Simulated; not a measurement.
C2H6AlNO

The calculation's input:

```
crystal:
  periodic: [false, false, false]
  atoms:
    - { symbol: C, position_ang: [-1.145, 1.0722, 0.5625] }
    - { symbol: Al, position_ang: [0.2492, -0.1111, -0.0575] }
    - { symbol: "N", position_ang: [1.3844, -0.9188, 1.2078] }
    - { symbol: C, position_ang: [0.5525, -0.4768, -1.9758] }
    - { symbol: O, position_ang: [-0.2642, 0.0226, -2.8054] }
    - { symbol: H, position_ang: [-1.1642, 1.2199, 1.6549] }
    - { symbol: H, position_ang: [-1.0172, 2.12, 0.0999] }
    - { symbol: H, position_ang: [-2.1382, 0.7279, 0.2301] }
    - { symbol: H, position_ang: [1.2684, -1.9343, 1.1971] }
    - { symbol: H, position_ang: [1.085, -0.6224, 2.189] }
    - { symbol: H, position_ang: [1.2547, -1.1563, -2.2821] }
basis:
  gaussian: { orbitals: def2-SVP }
hamiltonian:
  xc: pbe0
  dispersion: d4
relax:
  f_tol: 0.015
  max_steps: 40
output:
  orbitals: {}
```

Launched as:

```sh
dft run input.yaml --threads 2 --pin off --max-ram 3072MiB --backend cpu --events-out ev --progress --plain --runs-dir out
```

The fields are those of the relaxed geometry.

Level of theory: RKS PBE0-D4/def2-SVP.

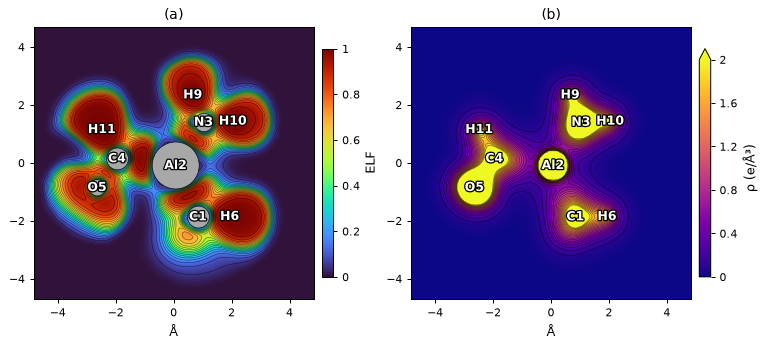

Figure 1. (a) ELF; (b) total electron density on the plane of atoms C1, Al2 and N3. Grey discs cover the atomic cores in the ELF map.

Q: What does the map show?

A:
- The section cuts through C, Al, N, O and H sites.
- C–O (1.21 Å): ρ at the midpoint is about 3.3 e/Å³; the ELF peaks at about 0.85 between the atoms (a short, multiple covalent bond).
- Al–N (1.77 Å): the density is about 0.82 e/Å³ at the midpoint; the ELF peaks at about 0.90 in the valence shell of N, 0.7 Å from its nucleus, and is about 0.60 at the midpoint.
- C–Al (1.95 Å): the density is about 0.73 e/Å³ at the midpoint; the ELF peaks at about 0.95 between the atoms (a polar covalent bond).
- N–H (1.01 Å): ρ at the midpoint is about 2.7 e/Å³; the ELF climbs to about 1 towards the hydrogen, as it does in any bond to H (an ordinary covalent bond to hydrogen).
- C–Al (2.02 Å): ρ at the midpoint is about 0.69 e/Å³; the ELF peaks at about 1 in the valence shell of C, 0.8 Å from its nucleus, and is about 0.90 at the midpoint.
- The ELF also peaks beside O5, away from the bonds: lone-pair regions.

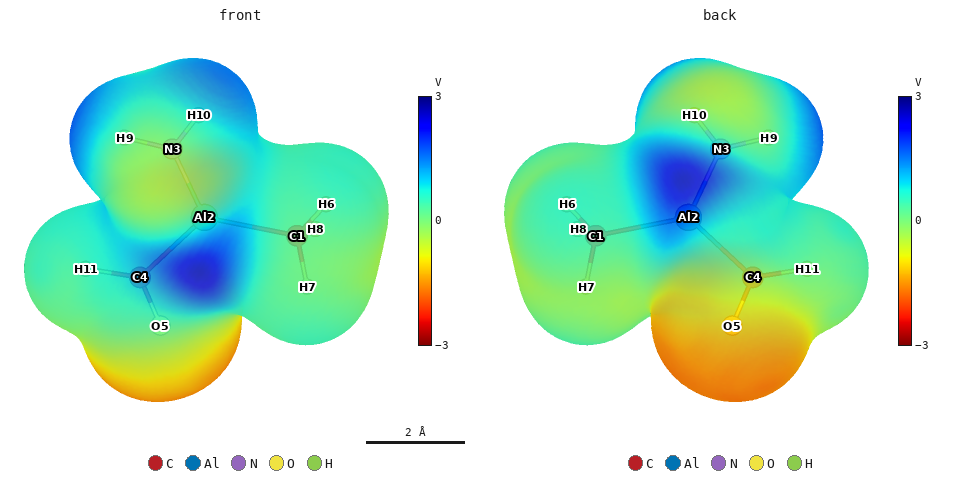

Figure 2. The molecular electrostatic potential painted on the density surface at 0.002 e/bohr³, seen from the front and from behind; the colour scale runs from red (negative) to blue (positive).

Q: Describe the electrostatic potential map.

A: The most negative region (about −1.7 V) lies over O5, the most positive (about +2.4 V) over Al2. O5 is a likely acceptor of a hydrogen bond.

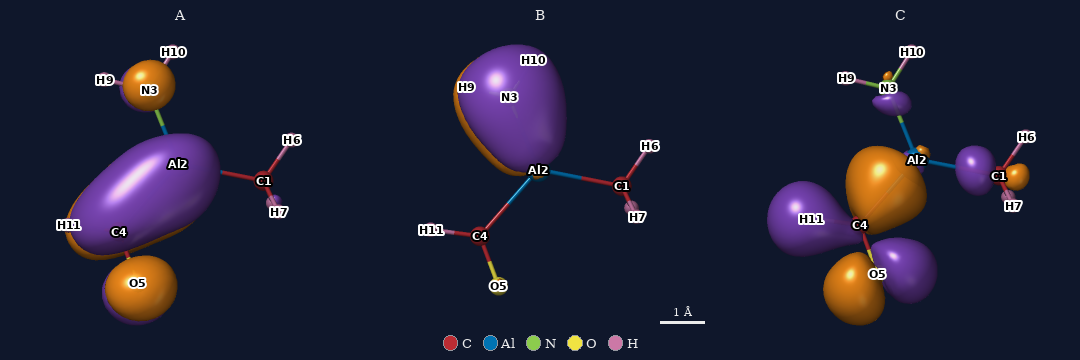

Figure 3. Three frontier orbitals at ±0.1 Å⁻³ᐟ² (orange and purple are the two phases), in no order.

Q: Which picture is the HOMO−1, the HOMO and the LUMO?

A: B is the HOMO−1 (−7.48 eV). It lies mainly on N3 (about 75 %); largely a lone pair of N3. C is the HOMO (−6.08 eV). By Hirshfeld shares it lies mainly on O5 (about 45 %), C4 (about 25 %), Al2 (about 10 %) and H11 (about 10 %). A is the LUMO (−1.41 eV). It lies mainly on C4 (about 30 %), Al2 (about 30 %) and O5 (about 25 %).

Q: What is the HOMO–LUMO gap?

A: 4.67 eV between the orbital energies.

Timing: the PBE0-D4/def2-SVP relaxation behind this (11 atoms in its input) took 31 s of wall time on 2 threads of Arm Neoverse V2, with a peak memory of 0.22 GiB. The host was shared, and the program was a development build.
